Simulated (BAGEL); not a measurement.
# SiH4O (Si(OH)H3) at HF/cc-pVTZ (density fitting with qzvpp-jkfit)

Aim: the energy change on altering one bond length of SiH4O (Si(OH)H3) at HF/cc-pVTZ (density fitting with qzvpp-jkfit), from 2 runs. 

Program for the calculation: BAGEL 1.2.2.

4 further runs of the same task are left out: 3 that didn't finish, 1 set aside as unsound or not needed.

**1. The structure to begin with**

SiH4O has 6 atoms, charge 0, and is taken as a singlet. SMILES: `[H][Si]([H])([H])O`. The coordinates come from a GFN2-xTB relaxation.

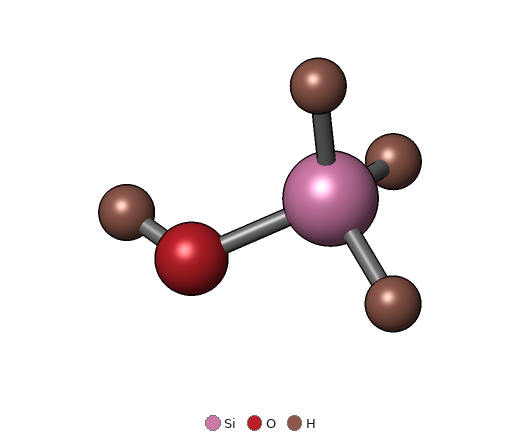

Viewed from a chosen angle; silicon pink, oxygen red, hydrogen brown.

**2. The energy at HF/cc-pVTZ (density fitting with qzvpp-jkfit)**

job.json reads:

```json
{ "bagel": [

{
  "title": "molecule",
  "basis": "cc-pvtz.json",
  "df_basis": "qzvpp-jkfit",
  "angstrom": true,
  "geometry": [
    { "atom": "Si", "xyz": [   -0.059940,   -0.114970,   -0.407910 ] },
    { "atom": "O", "xyz": [   -0.059540,   -0.091910,    1.217130 ] },
    { "atom": "H", "xyz": [    0.327320,    0.620940,    1.717260 ] },
    { "atom": "H", "xyz": [    1.313150,   -0.112770,   -0.916850 ] },
    { "atom": "H", "xyz": [   -0.760380,    1.058380,   -0.933190 ] },
    { "atom": "H", "xyz": [   -0.760600,   -1.359670,   -0.676430 ] }
  ]
},
{
  "title": "hf"
},
{
  "title": "print",
  "file": "orbitals.molden",
  "orbitals": true
}

]}
```

The basis set cc-pVTZ is read from a file made from the Basis Set Exchange's data (not shown).

Launch:

```sh
$ BAGEL_NUM_THREADS=1 BAGEL job.json > job.out
```

The log of the run:

```text
* using 1 threads per process

  ===============================================================
  ===============================================================

  *** Geometry ***

  { "atom" : "Si", "xyz" : [     -0.113270,     -0.217262,     -0.770838 ] },
  { "atom" : "O", "xyz" : [     -0.112514,     -0.173685,      2.300042 ] },
  { "atom" : "H", "xyz" : [      0.618545,      1.173407,      3.245151 ] },
  { "atom" : "H", "xyz" : [      2.481494,     -0.213104,     -1.732595 ] },
  { "atom" : "H", "xyz" : [     -1.436910,      2.000048,     -1.763474 ] },
  { "atom" : "H", "xyz" : [     -1.437326,     -2.569404,     -1.278267 ] },

  Number of auxiliary basis functions:      277

  Since a DF basis is specified, we compute 2- and 3-index integrals:
    o Being stored without compression. Storage requirement is 0.032 GB

  Number of basis functions:      120
  Number of electrons      :       26

    * METHOD: MOLECULE                             0.96

  *** RHF ***

  === Nuclear Repulsion ===
    65.6694777563

      * DIIS with orbital gradients will be used.

  === RHF iteration (cc-pvtz.json) ===
      0       -366.01694432          0.01863827           0.21
      1       -366.12681729          0.01309561           0.14
      2       -366.20387721          0.00147813           0.10
      3       -366.20523563          0.00018675           0.12
      4       -366.20525821          0.00003887           0.09
      5       -366.20525928          0.00000860           0.09
      6       -366.20525936          0.00000242           0.11
      7       -366.20525936          0.00000081           0.13
      8       -366.20525936          0.00000026           0.12
      9       -366.20525937          0.00000006           0.08
     10       -366.20525937          0.00000001           0.08
     11       -366.20525937          0.00000000           0.10
    * SCF iteration converged.

    * Permanent dipole moment:
           (   -0.258483,    -0.472796,     0.002348) a.u.

    * METHOD: HF                                   2.06

    * METHOD: PRINT                                0.06

  ===============================================================
```

It took 4.2 s on 1 thread of Intel Xeon at 2.50GHz (Skylake/Cascade Lake), shared host.

**3. The distorted shape, same level**

input.json reads:

```json
{ "bagel": [

{
  "title": "molecule",
  "basis": "cc-pvtz.json",
  "df_basis": "qzvpp-jkfit",
  "angstrom": "true",
  "geometry": [
    { "atom": "Si", "xyz": [      -0.369448,      -0.685286,      -0.808039 ] },
    { "atom": "O", "xyz": [      -0.369048,      -0.662226,       0.817001 ] },
    { "atom": "H", "xyz": [       0.327320,       0.620940,       1.717260 ] },
    { "atom": "H", "xyz": [       1.003642,      -0.683086,      -1.316979 ] },
    { "atom": "H", "xyz": [      -1.069888,       0.488064,      -1.333319 ] },
    { "atom": "H", "xyz": [      -1.070108,      -1.929986,      -1.076559 ] }
  ]
},

{
  "title": "hf"
},

{
  "title": "print",
  "file": "orbitals.molden",
  "orbitals": "true"
}

]}
```

The basis set cc-pVTZ is read from a file made from the Basis Set Exchange's data (not shown).

Launch:

```sh
$ BAGEL_NUM_THREADS=1 BAGEL input.json > input.out
```

The log of the run:

```text
* using 1 threads per process

  ===============================================================
  ===============================================================

  *** Geometry ***

  { "atom" : "Si", "xyz" : [     -0.698156,     -1.295003,     -1.526972 ] },
  { "atom" : "O", "xyz" : [     -0.697400,     -1.251426,      1.543908 ] },
  { "atom" : "H", "xyz" : [      0.618545,      1.173407,      3.245151 ] },
  { "atom" : "H", "xyz" : [      1.896609,     -1.290845,     -2.488730 ] },
  { "atom" : "H", "xyz" : [     -2.021795,      0.922307,     -2.519608 ] },
  { "atom" : "H", "xyz" : [     -2.022211,     -3.647145,     -2.034402 ] },

  Number of auxiliary basis functions:      277

  Since a DF basis is specified, we compute 2- and 3-index integrals:
    o Being stored without compression. Storage requirement is 0.032 GB

  Number of basis functions:      120
  Number of electrons      :       26

    * METHOD: MOLECULE                             0.70

  *** RHF ***

  === Nuclear Repulsion ===
    62.8996661954

      * DIIS with orbital gradients will be used.

  === RHF iteration (cc-pvtz.json) ===
      0       -365.75618239          0.01918942           0.18
      1       -365.76170667          0.02241207           0.24
      2       -366.02071640          0.00202899           0.14
      3       -366.02490936          0.00065286           0.17
      4       -366.02542423          0.00020182           0.20
      5       -366.02549750          0.00007913           0.17
      6       -366.02550880          0.00002531           0.16
      7       -366.02551031          0.00001489           0.09
      8       -366.02551093          0.00000581           0.10
      9       -366.02551101          0.00000172           0.11
     10       -366.02551102          0.00000041           0.16
     11       -366.02551102          0.00000008           0.20
     12       -366.02551102          0.00000003           0.12
     13       -366.02551102          0.00000001           0.12
    * SCF iteration converged.

    * Permanent dipole moment:
           (   -0.359147,    -0.660012,    -0.165493) a.u.

    * METHOD: HF                                   2.96

    * METHOD: PRINT                                0.06

  ===============================================================
```

It took 4.8 s on 1 thread of Intel Xeon at 2.50GHz (Skylake/Cascade Lake), shared host.

**4. Results**

Level: HF/cc-pVTZ (density fitting with qzvpp-jkfit).

| quantity | value |
| --- | --- |
| first shape: total energy | -366.20526 Eh |
| first shape: dipole moment | 1.37 D |
| first shape: HOMO energy | -12.41 eV |
| first shape: LUMO energy | 3.31 eV |
| first shape: HOMO–LUMO gap | 15.73 eV |
| distorted shape: total energy | -366.02551 Eh |
| distorted shape: dipole moment | 1.96 D |
| distorted shape: HOMO energy | -11.94 eV |
| distorted shape: LUMO energy | -0.24 eV |
| distorted shape: HOMO–LUMO gap | 11.69 eV |
| energy change with the O2–H3 bond stretched from 0.953 to 1.715 Å | 4.891 eV |

In words: With the O2–H3 bond stretched from 0.953 to 1.715 Å the energy rises by 4.89 eV (113 kcal/mol). The first shape isn't relaxed at this level, so the change isn't measured from a minimum. A restricted reference can't describe the breaking bond well at this length.
